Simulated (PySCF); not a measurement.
# Excited-state calculation of C$_{5}$H$_{2}$F (charge +1)

System: C$_{5}$H$_{2}$F, charge +1, SMILES C#Cc1[cH+]c1F.
Method: TDDFT PBE0/def2-SVPD, vertical, gas phase, core orbitals frozen in the response (PySCF 2.14.0).

The geometry comes from this level: PBE0-D3(BJ)/def2-SVP.

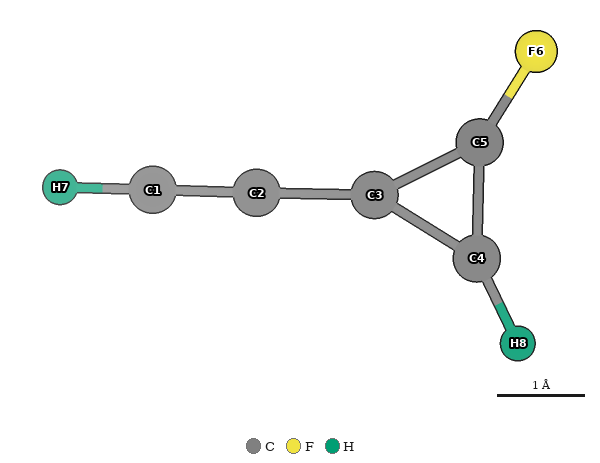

**Figure 1.** The input geometry (ball-and-stick view, seen on its broad side; atoms are numbered from 1 in the order of the input). Bond lengths as drawn: C–C 1.22 to 1.40 Å, C–F 1.26 Å and C–H 1.08 to 1.09 Å.

The input
```
{"job": {"kind": "uv", "xc": "PBE0", "basis": "def2-SVPD", "ip": true}, "charge": 1, "multiplicity": 1}
C      2.251128     0.309376     0.729816
C      1.105533     0.155150     0.353949
C     -0.195540    -0.029010    -0.061640
C     -1.212783     0.247337    -0.978650
C     -1.453388    -0.581079     0.061185
F     -2.245785    -1.322746     0.694626
H      3.272003     0.447099     1.061307
H     -1.512446     0.781210    -1.885072
```

The first line tells a small driver script what to run in PySCF; the rest is the geometry in Å.

The program's output
```
coarse grid: 7760 points
cycle   1  E = -290.4775560086  dE =  1.567e+00  |g| = 4.840e-01  |ddm| = 8.456e+00
cycle   2  E = -290.3783153508  dE =  9.924e-02  |g| = 7.958e-01  |ddm| = 2.060e+00
cycle   3  E = -290.5283129360  dE = -1.500e-01  |g| = 1.790e-01  |ddm| = 1.158e+00
cycle   4  E = -290.5345667064  dE = -6.254e-03  |g| = 9.172e-02  |ddm| = 3.330e-01
cycle   5  E = -290.5366196629  dE = -2.053e-03  |g| = 1.053e-02  |ddm| = 1.580e-01
cycle   6  E = -290.5366354583  dE = -1.580e-05  |g| = 5.825e-03  |ddm| = 2.834e-02
cycle   7  E = -290.5366433386  dE = -7.880e-06  |g| = 6.193e-04  |ddm| = 1.193e-02
final grid: 78392 points
cycle   8  E = -290.5794969271  dE = -1.499e-05  |g| = 3.704e-03  |ddm| = 1.045e-01
cycle   9  E = -290.5794959815  dE =  9.455e-07  |g| = 4.529e-03  |ddm| = 1.830e-02
cycle  10  E = -290.5795003217  dE = -4.340e-06  |g| = 1.123e-03  |ddm| = 7.142e-03
cycle  11  E = -290.5795005584  dE = -2.367e-07  |g| = 3.208e-04  |ddm| = 1.877e-03
cycle  12  E = -290.5795005846  dE = -2.619e-08  |g| = 8.287e-05  |ddm| = 4.961e-04
cycle  13  E = -290.5795005863  dE = -1.775e-09  |g| = 1.389e-05  |ddm| = 2.077e-04
cycle  14  E = -290.5795005864  dE = -4.155e-11  |g| = 8.951e-06  |ddm| = 4.526e-05
```

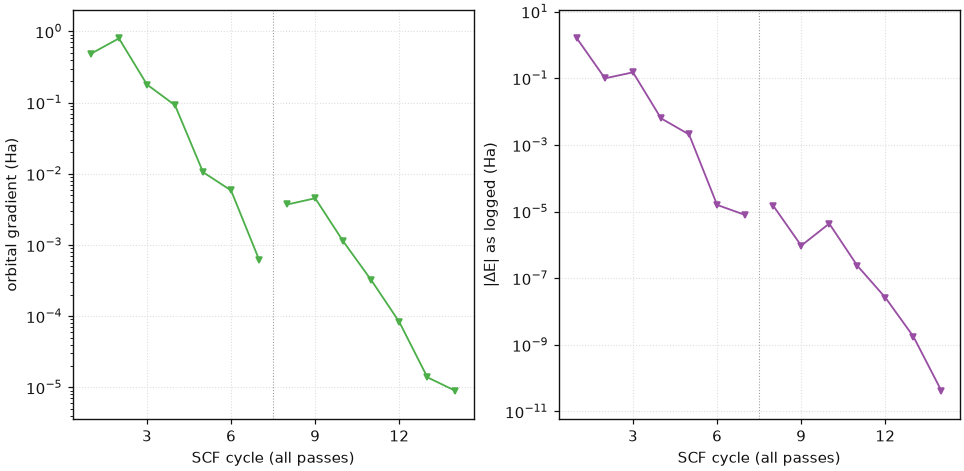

**Figure 2.** Convergence of the self-consistent field: orbital gradient and size of the energy change against the SCF cycle. The dotted line marks the change from a coarse to the final integration grid. The first 7 cycles use a coarse grid, the final grid takes over at cycle 8, and the field converges after 14 cycles in all.

```
converged SCF energy = -290.5795005864

Static polarisability (au): isotropic 50.597, principal 27.653 40.540 83.598

Singlet excitations
state   eV       nm        f      main configurations
  1   3.8583    321.3   0.00001   H->L 0.99
  2   5.2842    234.6   0.16576   H-1->L 0.81, H->L+2 0.17
  3   5.9702    207.7   0.00008   H->L+1 0.97
  4   6.5793    188.4   0.01667   H-1->L+1 0.95
  5   6.8841    180.1   0.00001   H-1->L+2 0.87, H-2->L 0.10
  6   7.0472    175.9   0.00044   H-2->L 0.88, H-1->L+2 0.10
  7   7.8704    157.5   0.00000   H-2->L+1 0.78, H-4->L 0.18
  8   8.2281    150.7   0.00141   H-4->L 0.78, H-2->L+1 0.19
  9   8.3608    148.3   0.66691   H->L+2 0.46, H->L+3 0.22, H-3->L 0.14
 10   8.5628    144.8   0.09236   H->L+3 0.48, H-3->L 0.47

Triplet excitations (Tamm-Dancoff, eV): 3.5089 3.5572 5.2314 5.6253
Vertical ionisation energy (delta-SCF) = 16.3430 eV
Vertical electron affinity (delta-SCF) = 6.2072 eV
```

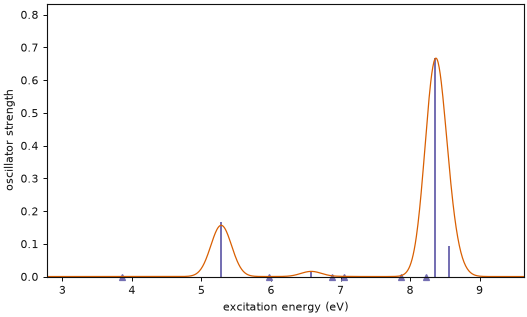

**Figure 3.** Computed excitations as sticks (degenerate states added up, dark ones marked on the axis), with a Gaussian envelope of 0.35 eV full width at half maximum, scaled to the tallest. Of the 10 states the lowest lies at 3.86 eV (f = 0.000); the strongest line is at 8.36 eV, or 148 nm (f = 0.667).

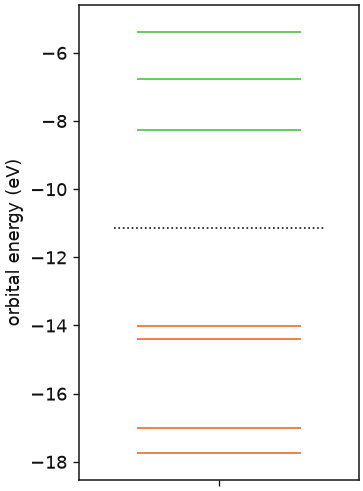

**Figure 4.** Orbital energies near the frontier; the dotted line parts filled from empty levels, and levels within 0.02 eV of each other stand side by side. Highest filled −14.01 eV, lowest empty −8.26 eV, 5.75 eV apart.

Summary

- outcome: converged
- total energy: −290.579501 hartree
- HOMO: −14.01 eV
- LUMO: −8.26 eV
- mean polarisability: 50.60 a.u.
- vertical ionisation energy: 16.34 eV
- vertical electron affinity: 6.21 eV
- lowest singlet excitation: 3.86 eV
- hardware: 1 CPU thread, shared host
- wall time: 56 s
- peak memory: 0.59 GiB
